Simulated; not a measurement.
Run report: LaMg, single-point calculation

The run: single-point calculation of LaMg (Cmmm, 2 atoms in the cell). Method and program: DFT PBE, scalar-relativistic, plane waves, PAW, no spin polarisation.

The structure was built on a prototype by a generator; it need not be a known phase.

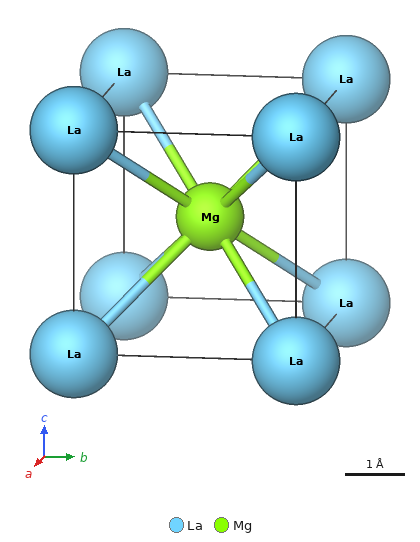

Figure 1. The input geometry (ball-and-stick view of the cell of the calculation, seen slightly off an axis). Near neighbours in the crystal (not all of them lie inside the picture): La has 8 Mg at 3.23 to 3.47 Å; Mg has 8 La at 3.23 to 3.47 Å.

## The input
```yaml
crystal:
  lattice:
    - [3.8148185212, -0.2080810102, 0.0]
    - [-0.2080810102, 3.8148185212, 0.0]
    - [0.0, 0.0, 3.9634478142]
  atoms:
    - { symbol: La, position: [0.0, 0.0, 0.0] }
    - { symbol: Mg, position: [0.5, 0.5, 0.5] }
basis:
  ecutwfc: 420
kpoints:
  mp_grid: { grid: [12, 12, 12] }
hamiltonian:
  xc: pbe
scf:
  occupations: { method: gaussian, width: 0.15 }
output:
  forces: true
  stress: true
  eigenvalues: true
```

Command:
```bash
dft run input.yaml --threads 2 --pin off --max-ram 5120MiB --backend cpu --events-out ev --progress --plain --runs-dir out
```

## The program's output
```
Engine: dft, x86_64-unknown-linux-gnu
Pseudopotentials: kind: paw
Pseudopotential: La, paw, valence charge 11, recommended cutoff 420 eV (normal), La.paw
Pseudopotential: Mg, paw, valence charge 10, recommended cutoff 420 eV (normal), Mg.paw
Functional definition: PBE
  parameter kappa = 0.804
  parameter beta = 0.06672455060314922
  exchange = pbe_x(kappa = kappa, mu = beta*pi^2/3)
  correlation = pbe_c(beta = beta)
Crystal: 2 atoms, lattice volume = 57.508 Å³
Basis set: ecut = 420 eV, 1137 PW (Γ), exchange–correlation on 54×54×54 points (8 copies of the dense FFT grid, shifted against one another)
Bands: 15, of which v1, the nominal top of the filled ones, is band 11 counted from 1 (10 counted from 0)
Symmetry: 8 space group operations
Space group: Cmmm (ITA 65), of the structure as read, at distance tolerance 3.9e-5 Å
k-points: 301 of 1728
Non-local potential: La, projectors of the file, l = 0: 3, l = 1: 2, l = 2: 2, l = 3: 3
Non-local potential: Mg, projectors of the file, l = 0: 3, l = 1: 2, l = 2: 1
PAW form: soft (Blöchl's): semilocal exchange-correlation on the pseudo side does not see the compensation charge
PAW one-centre angular grid: La, 590 points (default); XC on 64 Gauss nodes
PAW one-centre angular grid: Mg, 110 points (default); XC on 64 Gauss nodes
Initial density: superposition of atomic densities (neutral atoms: chi_scale 0, normalization atom), corrected by the library's trained network
Initial wavefunctions: pseudopotential atomic-orbital guess
Functional: x = pbe(κ = 0.804, μ = 0.2195149727645171), c = pbe(β = 0.06672455060314922)
SCF iter   1: F=—  HF=-8174.004422 eV  |F-HF|=—  |Δ(HF+E_count)|=         —  Δρ=1.58e-3  dr2=1.16e-3  ethr=1.77e-3  ⟨swp⟩=4.0  Hψ=19519  notcnv=0
preconditioner: auto → Kerker (q_TF=auto, 2.307 Å⁻¹)  [metal: Δε(μ)=0.005 eV  Ē_g=2.960 eV  σ=0.150 eV  W_gap=0.02  n_scr=16 (ndim 8)  ℏωp=10.9 eV  f_vac=0.000  D(μ)=1.93/eV (n_scr^D=16)]
SCF iter   2: F=—  HF=-8174.004717 eV  |F-HF|=—  |Δ(HF+E_count)|=   2.94e-4  Δρ=9.85e-4  dr2=5.38e-4  ethr=5.51e-6  ⟨swp⟩=2.4  Hψ=10074  notcnv=0
SCF iter   3: F=—  HF=-8174.004911 eV  |F-HF|=—  |Δ(HF+E_count)|=   1.94e-4  Δρ=1.56e-4  dr2=1.61e-5  ethr=2.56e-6  ⟨swp⟩=2.0  Hψ=5282  notcnv=0
SCF iter   4: F=—  HF=-8174.004931 eV  |F-HF|=—  |Δ(HF+E_count)|=   2.01e-5  Δρ=5.98e-5  dr2=1.94e-6  ethr=7.68e-8  ⟨swp⟩=2.0  Hψ=6575  notcnv=0
iter 5 did not close the SCF: its close was put off for the readings that it lacked (scf_convergence_deferred on its scf_iter line)
SCF iter   5: F=-8174.004931 eV  HF=-8174.004931 eV  |F-HF|=2.01e-8  |Δ(HF+E_count)|=   4.60e-7  Δρ=1.04e-5  dr2=6.97e-8  ethr=9.25e-9  ⟨swp⟩=2.3  Hψ=6251  notcnv=0
SCF iter   6: F=-8174.004931 eV  HF=-8174.004931 eV  |F-HF|=1.33e-9  |Δ(HF+E_count)|=   5.43e-9  Δρ=4.25e-6  dr2=7.67e-9  ethr=3.32e-10  ⟨swp⟩=3.2  Hψ=19238  notcnv=0
SCF 1 converged in 6 iterations: F = -8174.004931 eV  dr2 = 7.67e-9
  greatest PAW one-centre occupation: 1.000 electrons in one spin orbital (limit 2), on the Mg atom at site 1 (counted from 0), in its partial waves of l = 0
```

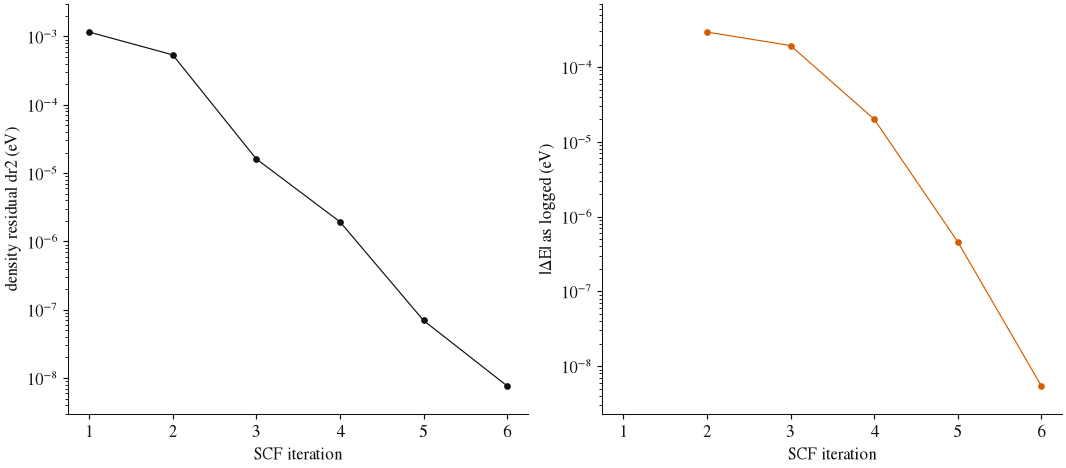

Figure 2. Convergence of the self-consistent field: density residual dr2 and size of the energy change against the SCF iteration. The residual falls at every step.

```
SCF converged after 6 iterations
Free energy (F): -8174.004931 eV
Harris-Foulkes:  -8174.004931 eV  (|F-HF|=1.33e-9)
Internal energy: -8173.983188 eV  (E = F + TS)
E sigma→0 (E₀):  -8173.994060 eV
Entropy (-TS):   -0.021743 eV (-10.872 meV/atom)
Fermi energy:    9.299075 eV
--- Per-component energies (eV) ---
  E_band       = -379.972277
  E_kinetic    = 268.630152
  E_local      = -1955.777407  (includes V_loc(G=0)·N_el)
  E_nonlocal   = 190.471665
  E_hartree    = 696.026549
  E_xc         = -168.298220
  E_vxc        = -184.947056  (∫ρ·V_xc dr)
  E_paw        = -5707.989887  (= ΣΔE_a)
  E_vpaw       = -90.401060  (= ΣTr[D̂ρ^β])
  E_aug_tail   = -0.000001  (compensation charges beyond the density's cutoff)
  E_ewald      = -1497.046039
  E_smearing   = -0.021743  (= −TS)
  E_closure    = -0.000000  (closes the sum)
  Σ components = -8174.004931   (vs F -8174.004931, Δ=0.00e0)
--- Forces (eV/Å), atoms counted from 1 ---
  atom   1  La    -0.00000000    -0.00000000     0.00000000
  atom   2  Mg    -0.00000000     0.00000000     0.00000000
  max |Σ_I F_I| component: 2.61e-29 eV/Å
--- Stress (GPa, compression-positive) ---
        3.701346       4.512617       0.000000
        4.512617       3.701346      -0.000000
        0.000000      -0.000000       3.167919
  P = ⅓ Tr σ = 3.5235 GPa (35.235 kbar)
--- Band table (eV; the first three rows and the last of 301) ---
  k-point 0: bands = ["-66.0991", "-32.8729", "-32.8572", "-32.8344", "-23.4187", "-6.9320", "-6.8855", "-6.7779", "4.4177", "8.6062", "8.7480", "10.9913", "11.0234", "11.0999", "11.1339"]
  k-point 1: bands = ["-66.0991", "-32.8729", "-32.8573", "-32.8344", "-23.4163", "-6.9700", "-6.8823", "-6.7749", "4.5195", "8.6530", "8.7849", "10.9846", "10.9948", "11.0866", "11.1198"]
  k-point 2: bands = ["-66.0991", "-32.8729", "-32.8575", "-32.8344", "-23.4096", "-7.0717", "-6.8736", "-6.7668", "4.8104", "8.7375", "8.8913", "10.8905", "11.0050", "11.0370", "11.0765"]
  k-point 300: bands = ["-66.0989", "-32.8744", "-32.8581", "-32.8363", "-23.2782", "-7.3604", "-7.3115", "-7.2484", "7.4894", "7.5900", "7.8904", "9.6839", "11.1379", "11.1798", "11.1923"]
```

## Results in brief

| quantity | value |
| --- | --- |
| outcome | converged |
| space group (tolerance 0.01 Å) | Cmmm (65) |
| electrons treated | 21 |
| free energy | −8174.0049 eV |
| Fermi energy | 9.299 eV |
| gap on the k-point mesh | none (metallic) |
| pressure | 3.52 GPa |
| largest force (length of the vector) | under 0.001 eV/Å |
| hardware | 2 threads of Intel Xeon @ 2.50GHz (Skylake/Cascade Lake), 64 GiB of memory available, shared host |
| wall time | 7.5 s (CPU time 14 s) |
| peak memory | 0.53 GiB |
